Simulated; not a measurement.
# Pb-Y-Pb stack of (100) layers: phonons along a line and the smearing

Aim: see how the phonons of Pb-Y-Pb stack of (100) layers along the first symmetry line respond to the electronic smearing. The first relaxation steps of the session are not shown, so no cell shown is the starting entry, unless a step says so.

Method: DFT PBEsol, scalar-relativistic, plane waves, PAW; PAW set soft_1.

**1. The cell after earlier relaxation steps**

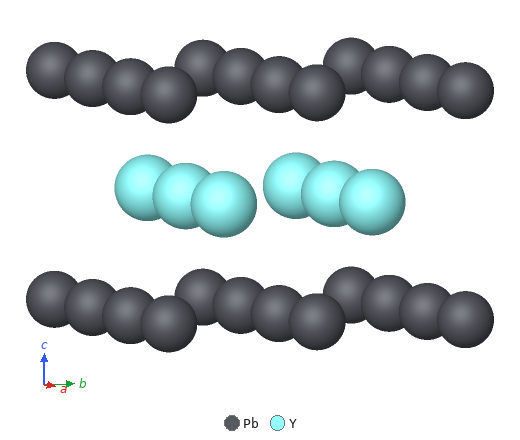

Start, viewed from the side, with the c axis up; lead dark grey, yttrium light teal. 3×2×1 cells are drawn. Some periodic images of atoms are drawn too.

The cell holds 3 atoms: 2 Pb and 1 Y. Its edges and angles: a = 3.303 Å, b = 3.303 Å, c = 33.991 Å, α = 90.0°, β = 90.0°, γ = 90.0°. Vacuum lies along c.

**2. Relaxing tightly for phonons**

Phonons are second derivatives about the minimum, so the remaining forces must be small: the thresholds are tightened. Earlier relaxation steps are not shown.

File input.yaml:

```yaml
crystal:
  lattice:
    - [3.3026202933, 0.0, 0.0]
    - [0.0, 3.3026202933, 0.0]
    - [0.0, 0.0, 33.9914332642]
  atoms:
    - { symbol: Pb, position: [0.0, 0.0, 0.1640368323] }
    - { symbol: "Y", position: [0.5, 0.5, 0.2367614198] }
    - { symbol: Pb, position: [0.0, 0.0, 0.3094860072] }
  periodic: [true, true, false]
kpoints:
  mp_grid: { grid: [8, 8, 1] }
hamiltonian:
  xc: pbesol
  pseudopotentials: { kind: paw, paw: { folder: soft_1 }, xc_functional: pbe }
scf:
  occupations: { method: methfessel_paxton, width: 0.2 }
output:
  forces: true
  stress: true
  eigenvalues: true
  write_density: true
  write_potential: true
  elf: true
  volumetric_format: npy
relax:
  adjacent_minimum: "off"
  f_tol: 0.001
  max_steps: 60
  cell: { stress_2d_tol: 0.002 }
```

The run is started by

```bash
> dft run input.yaml --threads 4 --pin off --max-ram 12288MiB --backend cpu --events-out ev --progress --plain --runs-dir out
```

Numbers of over 12 decimals in the logs are rounded to 6 here.

What it wrote:

```text
[the first part of the log is left out]
  E_vpaw       = -585.982272  (= ΣTr[D̂ρ^β])
  E_aug_tail   = 0.000006  (compensation charges beyond the density's cutoff)
  E_ewald      = 34960.758743
  E_core_change = 0.273114  (= ΣΔE_core)
  E_smearing   = -0.004363  (= −TS)
  E_closure    = -0.000000  (closes the sum)
  Σ components = -27309.506499   (vs F -27309.506499, Δ=0.00e0)
--- Forces (eV/Å), atoms counted from 1 ---
  atom   1  Pb     0.00000000    -0.00000000     0.00007718
  atom   2  Y     -0.00000000     0.00000000     0.00000000
  atom   3  Pb    -0.00000000     0.00000000    -0.00007718
  max |Σ_I F_I| component: 7.89e-31 eV/Å
--- 2D stress c σ (N/m, compression-positive) ---
        0.000795      -0.000000      -0.000000
       -0.000000       0.000795       0.000000
       -0.000000       0.000000       0.000000
  P = ½ c Tr σ = 0.0008 N/m
--- Band table (eV; the first three rows and the last of 15) ---
  k-point 0: bands = ["-47.2185", "-27.3435", "-26.9355", "-26.9355", "-21.4127", "-21.4121", "-21.1182", "-21.1117", "-20.9368", "-20.9367", "-20.9348", "-20.9348", "-20.9298", "-20.9298", "-14.7797", "-14.3976", "-8.0773", "-5.7130", "-4.8915", "-4.2723", "-1.7983 (-1.7983°)", "-1.7983 (-1.7983°)", "-0.6976", "-0.4061"]
  k-point 1: bands = ["-47.2098", "-27.3305", "-27.0370", "-26.9267", "-21.3728", "-21.3724", "-21.0927", "-21.0871", "-20.9568", "-20.9566", "-20.9563", "-20.9560", "-20.9324", "-20.9284", "-14.5609", "-14.2213", "-7.7832", "-5.6499", "-4.7451", "-4.0908", "-2.5848", "-1.6494 (-1.6494°)", "-1.5540", "-0.3059"]
  k-point 2: bands = ["-47.1885", "-27.2990", "-27.2740", "-26.9054", "-21.3002", "-21.2997", "-21.0186", "-21.0138", "-21.0074", "-21.0044", "-21.0029", "-21.0003", "-20.9268", "-20.9251", "-13.9235", "-13.7044", "-7.0127", "-5.6627", "-5.1751", "-4.3433", "-4.1492", "-2.3767", "-1.2631", "-1.0348"]
  k-point 14: bands = ["-47.0997", "-27.4961", "-27.4961", "-27.1728", "-21.2583", "-21.2441", "-21.0818", "-21.0818", "-21.0667", "-21.0667", "-20.8632", "-20.8541", "-20.7622", "-20.7622", "-10.5310", "-10.1586", "-6.5802", "-6.5802", "-5.7646", "-5.7451", "-5.7451", "-2.9953", "-1.7230", "-1.7230"]
  ° read free of the cell's end (the report's vacuum.weakly_bound_levels)
--- Relaxed structure (4 steps of the walk, 4 accepted, 1 SCFs on fresh bases) ---
  F+E_penalty+E_count = -27309.50649910 eV   max|allowed force component| = 7.718e-5 eV/Å   (the final SCF, on the basis selected at the relaxed cell)
  cell:  # Å, volume = 370.4030 Å³
    - [3.301053, 0, 0]
    - [0, 3.301053, 0]
    - [0, 0, 33.9914332642]
  atoms:
    - { symbol: Pb, position: [0, 0, 0.164433] }
    - { symbol: Y, position: [0.5, 0.5, 0.236761] }
    - { symbol: Pb, position: [0, 0, 0.309089] }
```

The job ended after 16 s (4 threads of Arm Neoverse V1, shared host; peak memory 0.74 GiB; 62 s of CPU time).

Relaxation path:

```
step  energy less that of the first step (eV)  largest force component (eV/Å)  volume (Å³)
   1                                   0.0000                          0.0317       370.75
   2                                  -0.0005                          0.0020       370.30
   3                                  -0.0005                          0.0001       370.38
   4                                  -0.0005                          0.0001       370.40
   5                                  -0.0005                          0.0001       370.40
```

The log counts 1 steps on a newly chosen plane-wave basis, not all of them marked here; energy and pressure can jump at such steps.

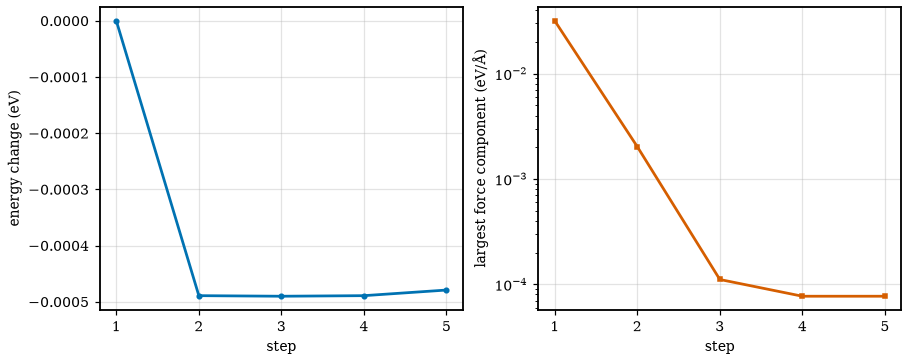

Energy and largest force along the relaxation.

```csv
cell as run,before,after,change
a (Å),3.303,3.301,-0.0 %
b (Å),3.303,3.301,-0.0 %
```

The atoms that moved most (Å, along periodic axes as changes of fractional coordinates times the final cell, across vacuum about the mean position):

| atom | dx | dy | dz | length |
| --- | --- | --- | --- | --- |
| Pb1 | 0.000 | 0.000 | 0.013 | 0.013 |
| Pb3 | 0.000 | 0.000 | -0.013 | 0.013 |

Final coordinates:

```xyz
3
Lattice="3.3011 0.0000 0.0000 0.0000 3.3011 0.0000 0.0000 0.0000 33.9914" Properties=species:S:1:pos:R:3
Pb    0.0000    0.0000    5.5893
Y     1.6505    1.6505    8.0479
Pb    0.0000    0.0000   10.5064
```

Numbers from this step:

```yaml
metallic_on_mesh: yes
gap_on_the_k_mesh: 0 eV
```

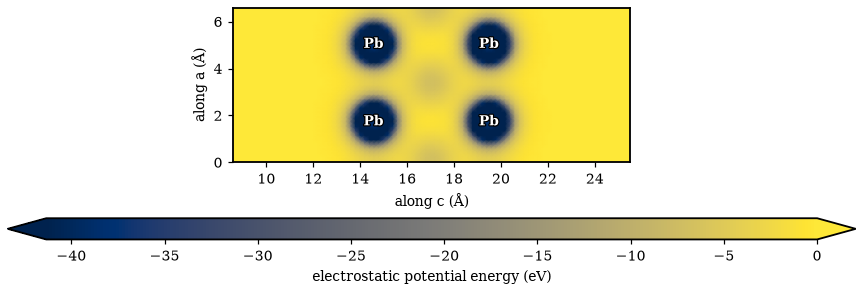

Electrostatic potential energy in the ca plane at fractional y = 0.000, with atoms of Pb within 0.2 Å of it. With pseudopotentials it is smooth inside the atoms' cores, unlike the true potential. The map starts off the cell's origin, so that atoms lie inside it. The far vacuum is left out of the map.

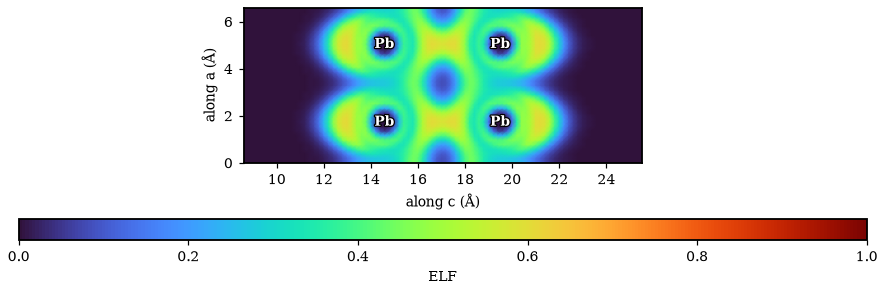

ELF in the ca plane at fractional y = 0.000, with atoms of Pb within 0.2 Å of it. It is the smooth field of the valence electrons, not physical close to the nuclei. The map starts off the cell's origin, so that atoms lie inside it. The far vacuum is left out of the map.

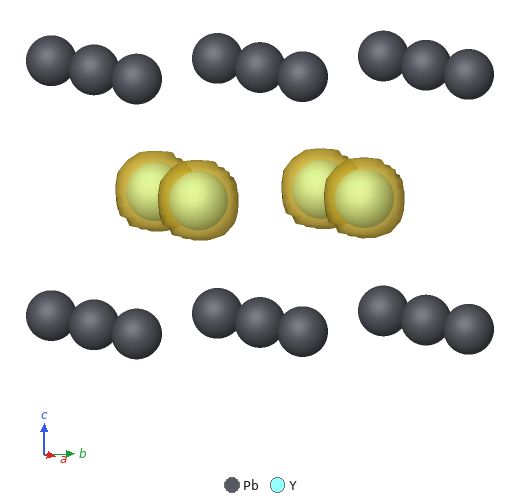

Surface of ELF = 0.78. 2×2×1 cells are drawn.

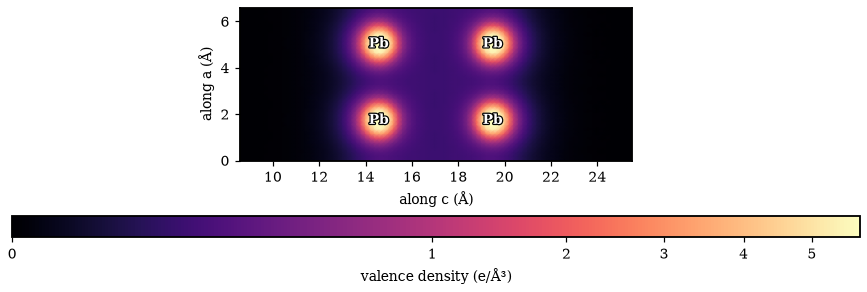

Valence density in the ca plane at fractional y = 0.000, with atoms of Pb within 0.2 Å of it. It is the smooth field of the valence electrons, not physical close to the nuclei. The map starts off the cell's origin, so that atoms lie inside it. The colour scale is stretched toward low values. The far vacuum is left out of the map.

**3. Wavevectors along a line: Fermi–Dirac smearing of 0.1 eV**

Each wavevector is solved by itself, so no interpolation smooths a dip of the branch.

File input.yaml:

```yaml
crystal:
  lattice:
    - [3.3010531962, 0.0, 0.0]
    - [0.0, 3.3010531962, 0.0]
    - [0.0, 0.0, 33.9914332642]
  atoms:
    - { symbol: Pb, position: [0.0, 0.0, 0.1644333616] }
    - { symbol: "Y", position: [0.5, 0.5, 0.2367614198] }
    - { symbol: Pb, position: [0.0, 0.0, 0.3090894779] }
  periodic: [true, true, false]
kpoints:
  mp_grid: { grid: [12, 12, 1] }
hamiltonian:
  xc: pbesol
  pseudopotentials: { kind: paw, paw: { folder: soft_1 }, xc_functional: pbe }
scf:
  occupations: { method: fermi_dirac, width: 0.1 }
output:
  eigenvalues: true
phonons:
  method: dfpt
  qpoints:
    - [0, 0, 0]
    - [0.0, 0.083333333, 0.0]
    - [0.0, 0.166666667, 0.0]
    - [0.0, 0.25, 0.0]
    - [0.0, 0.333333333, 0.0]
    - [0.0, 0.416666667, 0.0]
    - [0.0, 0.5, 0.0]
```

What it wrote:

```text
Warning: crystal.symmetry: narrowed to the stabiliser of the run's FFT grids — unitary ops 16 → 8. A phonons.method: dfpt run fills in the rows of the dynamical matrix that it does not solve by its symmetry operations, which is exact only for operations that map its FFT grids onto themselves: filled in by any other, the frequencies could depend on the order in which like atoms are typed, or, by more than the grids' own error, on where the crystal sits among the grids' points. Excluded: 8 operations. The run can therefore solve more perturbations, solve them on more k-points, or both, and cost more. [rest of the remark cut]
The run solves and reports these wavevectors of phonons.qpoints, in the list's order, at another value: [0.0, 0.083333333, 0.0] as [0.0, 0.083333, 0.0], [0.0, 0.166666667, 0.0] as [0.0, 0.166667, 0.0], [0.0, 0.333333333, 0.0] as [0.0, 0.333333, 0.0], [0.0, 0.416666667, 0.0] as [0.0, 0.416667, 0.0].
[...]
Crystal: 3 atoms, lattice volume = 370.403 Å³
Basis set: ecut = 420 eV, 7281 PW (Γ), exchange–correlation on 48×48×480 points (8 copies of the dense FFT grid, shifted against one another)
Bands: 24, of which v1, the nominal top of the filled ones, is band 20 counted from 1 (19 counted from 0)
Symmetry: 16 space group operations
k-points: 28 of 144 (irreducible under 8 space group operations)
[...]
SCF iter   1: F=—  HF=-27310.120887 eV  |F-HF|=—  |Δ(HF+E_count)|=         —  Δρ=1.08e-2  dr2=4.79e0  ethr=3.10e-3  ⟨swp⟩=12.8  Hψ=4911  notcnv=0
[...]
SCF iter  12: F=-27309.577917 eV  HF=-27309.577917 eV  |F-HF|=1.71e-10  |Δ(HF+E_count)|=   1.19e-9  Δρ=1.61e-8  dr2=5.10e-13  ethr=1.00e-12  ⟨swp⟩=13.5  Hψ=5252  notcnv=0
SCF 1 converged in 12 iterations: F = -27309.577917 eV  dr2 = 5.10e-13
[...]
NSCF: frozen V_eff on 28 k-points
WARN: eigensolver did not converge in 10 slots of this pass, the one above among them; of largest residual over every band (k=7): 1 band(s) unlocked (lowest unlocked band 23, counted from 0; max residual 9.25e-4 eV among the unlocked bands, 9.25e-4 eV over every band); of lowest unlocked band (k=0): band 23
[...]
DFPT response loops at q = (0, 0, 0) (fractional): preconditioner auto → none (partly filled bands, converged f_vac=0.722); β = 0.50; Broyden in place of MSR1
[...]
SCF converged after 12 iterations
Free energy (F): -27309.577917 eV
[...]
Internal energy: -27309.489831 eV  (E = F + TS)
E sigma→0 (E₀):  -27309.533874 eV
Entropy (-TS):   -0.088085 eV (-29.362 meV/atom)
Fermi energy:    -4.708118 eV
[...]
--- Band table (eV; the first three rows and the last of 28) ---
  k-point 0: bands = [... 16 lower, -8.0630, -5.6858, -4.8863, -4.2519, -1.7735 (-1.7735°), -1.7735 (-1.7735°), -0.6862, -0.4014]
  k-point 1: bands = [... 16 lower, -7.9299, -5.6547, -4.8102, -4.1641, -2.1366, -1.7065 (-1.7065°), -0.9468, -0.3279]
  k-point 2: bands = [... 16 lower, -7.5527, -5.5950, -4.6880, -3.9999, -3.0823, -2.1256, -1.5172, -0.4362]
  k-point 27: bands = [... 16 lower, -6.5396, -6.5396, -5.7559, -5.6968, -5.6968, -2.9563, -1.6948, -1.6948]
  ° read free of the cell's end (the report's vacuum.weakly_bound_levels)
--- Phonons (Γ-DFPT): 6 representative perturbations + reference (Σ response iterations 27) ---
  ASR residual: 2.140e-4 → 0.000e0 eV/Å²; symmetrization residual: 6.844e-6 eV/Å²
  The last average, over the group as it would stand without the narrowing to the FFT grids, took up to 9.792e-7 eV/Å² of the zone centre's force constants
  ASR residual per site (eV/Å²): 1.92e-5 2.14e-4 1.78e-5
  Γ frequencies (cm⁻¹): 0.00 0.00 0.00 39.87 39.87 56.01 95.37 95.37 115.76
  non-analytic LO–TO correction: not included (Born effective charges unavailable; polar crystals: no LO–TO splitting at Γ)
--- Phonons (arbitrary-q DFPT): 7 explicit q-points ---
  q = [0, 0, 0] (of the zone-centre solve; hermiticity 3.79e-6, symmetrization 8.95e-12, taken by the last average 2.71e-7): -0.00 0.00 0.00 39.87 39.87 56.01 95.37 95.37 115.76
  q = [0, 0.083333, 0] (9 solved perturbations on 84 of 144 k-point pairs; hermiticity 4.02e-6, symmetrization 6.66e-9, taken by the last average 4.73e-7): 5.15 10.93 23.90 40.49 44.80 56.43 93.17 100.85 115.80
[...]
sum rule: each row above includes the acoustic sum rule's correction from the zone centre's row sums; it moved no ω² by more than (0.81 cm⁻¹)²
```

Elapsed: 20 min, on 4 threads; peak memory 2.2 GiB; 77 min of CPU time.

Reading the cycles: dr2 is the Hartree energy of the density residual (eV), the measure of convergence; HF is the Harris–Foulkes estimate of the energy, which meets the free energy F at convergence.

Each wavevector solved by linear response. Table of frequency by |q| along the line; 7 of 9 lines:

```
|q| along the line (Å⁻¹)  mode 1 (cm⁻¹)  mode 2 (cm⁻¹)  mode 3 (cm⁻¹)  mode 4 (cm⁻¹)  mode 5 (cm⁻¹)  mode 6 (cm⁻¹)  mode 7 (cm⁻¹)
                   0.000              0              0              0           39.9           39.9           56.0           95.4
                   0.159           5.15           10.9           23.9           40.5           44.8           56.4           93.2
                   0.317           13.5           20.1           41.1           43.6           52.6           57.3           87.5
                   0.476           17.4           26.8           41.2           47.8           56.0           66.1           80.3
                   0.634           12.3           32.8           40.4           42.6           53.4           73.3           75.2
                   0.793            8.5           31.1           37.1           40.7           47.1           68.2           78.0
                   0.952           18.9           34.9           37.4           39.2           39.3           66.9           76.5
```

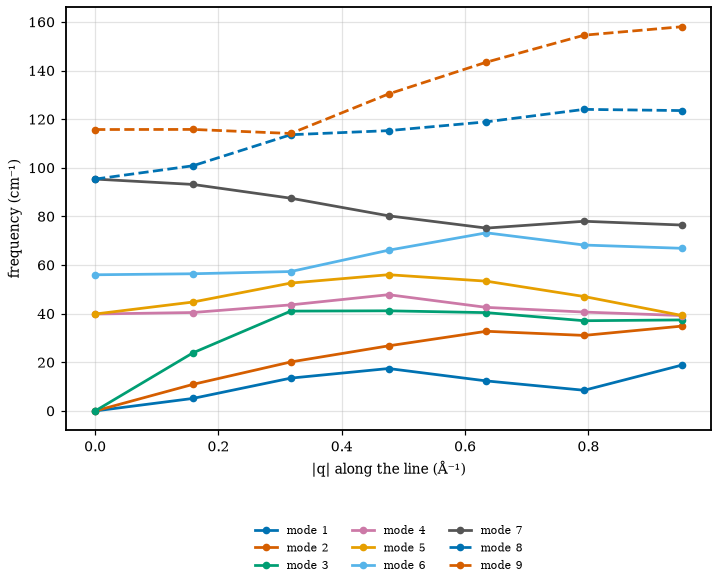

Frequency against |q| along the line.

**4. Phonons along a line: Fermi–Dirac smearing of 0.25 eV**

Each wavevector is solved by itself, so no interpolation smooths a dip of the branch.

Changes to input.yaml since step 3:

```diff
@@ -16,3 +16,3 @@
 scf:
-  occupations: { method: fermi_dirac, width: 0.1 }
+  occupations: { method: fermi_dirac, width: 0.25 }
 output:
```

Wider smearing eases the sum over k-points of a metal but moves the result away from its zero-temperature value.

What it wrote:

```text
[...]
band count auto-derived: 29 (N_el = 39.0; filled up to band 20; 24 by the electrons, moments and atoms)
[...]
Crystal: 3 atoms, lattice volume = 370.403 Å³
Basis set: ecut = 420 eV, 7281 PW (Γ), exchange–correlation on 48×48×480 points (8 copies of the dense FFT grid, shifted against one another)
Bands: 29, of which v1, the nominal top of the filled ones, is band 20 counted from 1 (19 counted from 0)
Symmetry: 16 space group operations
k-points: 28 of 144 (irreducible under 8 space group operations)
[...]
SCF iter   1: F=—  HF=-27310.364248 eV  |F-HF|=—  |Δ(HF+E_count)|=         —  Δρ=1.07e-2  dr2=4.81e0  ethr=3.10e-3  ⟨swp⟩=15.7  Hψ=6692  notcnv=0
[...]
SCF iter  11: F=-27309.801905 eV  HF=-27309.801905 eV  |F-HF|=1.46e-11  |Δ(HF+E_count)|=  2.15e-10  Δρ=1.33e-8  dr2=6.57e-13  ethr=1.00e-12  ⟨swp⟩=17.0  Hψ=6721  notcnv=0
SCF 1 converged in 11 iterations: F = -27309.801905 eV  dr2 = 6.57e-13
[...]
SCF converged after 11 iterations
Free energy (F): -27309.801905 eV
[...]
Internal energy: -27309.274753 eV  (E = F + TS)
E sigma→0 (E₀):  -27309.538329 eV
Entropy (-TS):   -0.527152 eV (-175.717 meV/atom)
Fermi energy:    -4.608084 eV
[...]
--- Band table (eV; the first three rows and the last of 28) ---
  k-point 0: bands = [... 16 lower, -8.0237, -5.6678, -4.8019, -4.2001, -1.7019 (-1.7019°), -1.7019 (-1.7019°), -0.6773 (-0.6790°), -0.4057 (-0.4129°), ... 5 higher]
  k-point 1: bands = [... 16 lower, -7.8907, -5.6355, -4.7266, -4.1113, -2.0730, -1.6341 (-1.6341°), -0.9253 (-0.9255°), -0.3313 (-0.3377°), ... 5 higher]
  k-point 2: bands = [... 16 lower, -7.5137, -5.5719, -4.6096, -3.9445, -3.0354, -2.0926, -1.4426 (-1.4426°), -0.3783 (-0.3792°), ... 5 higher]
  k-point 27: bands = [... 16 lower, -6.4943, -6.4943, -5.7071, -5.6630, -5.6630, -2.8907, -1.6351, -1.6351, ... 5 higher]
  ° read free of the cell's end (the report's vacuum.weakly_bound_levels)
[...]
ASR residual: 1.651e-3 → 0.000e0 eV/Å²; symmetrization residual: 6.042e-6 eV/Å²
[...]
ASR residual per site (eV/Å²): 9.54e-5 1.65e-3 9.95e-5
  Γ frequencies (cm⁻¹): 0.00 0.00 0.00 39.08 39.08 55.87 93.49 93.49 115.97
[...]
--- Phonons (arbitrary-q DFPT): 7 explicit q-points ---
[...]
```

Elapsed: 20 min, on 4 threads; peak memory 2.5 GiB.

Each wavevector solved by linear response. Frequency against |q| along the line; 7 of 9 lines:

```
|q| along the line (Å⁻¹)  mode 1 (cm⁻¹)  mode 2 (cm⁻¹)  mode 3 (cm⁻¹)  mode 4 (cm⁻¹)  mode 5 (cm⁻¹)  mode 6 (cm⁻¹)  mode 7 (cm⁻¹)
                   0.000              0              0              0           39.1           39.1           55.9           93.5
                   0.159           4.81           10.2           22.6           39.4           43.9           55.6           91.5
                   0.317           13.9           18.7           39.8           40.9           51.8           56.8           86.4
                   0.476           20.2           25.2           39.7           46.4           55.8           65.5           79.6
                   0.634           22.1           30.9           39.2           43.4           54.3           73.2           74.9
                   0.793           24.2           35.1           38.3           38.7           47.5           68.4           78.2
                   0.952           31.7           36.2           36.7           37.2           38.0           66.5           76.9
```

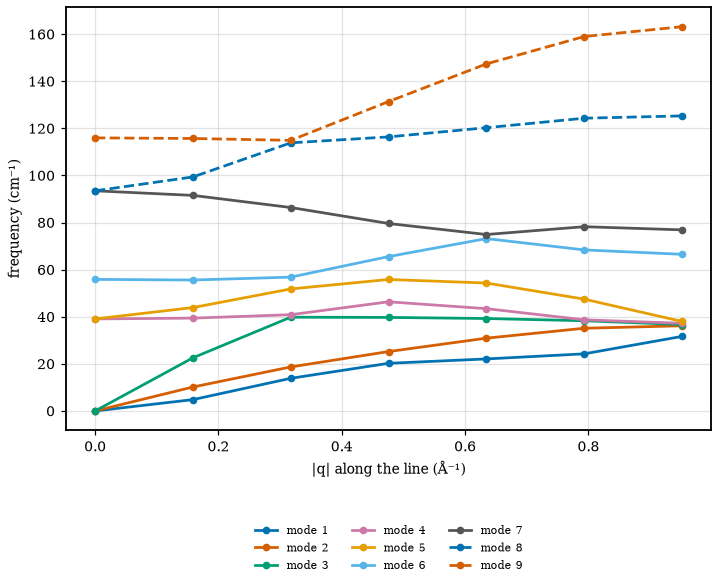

Frequency, plotted against |q| along the line.

Against step 3 (now smearing width 0.25 eV), the free energy moves by -74.7 meV an atom.

[end of part 1 of 2]

[Logs are printed without paths, hosts, clocks, repeated set-up lines and the standing remarks that a program may print on its own settings, such as how far it seeks lower states.]

[Hosts, paths, dates, database ids (printed as entryN), source tags and the programs' standing remarks are cut or masked in the printed files.]
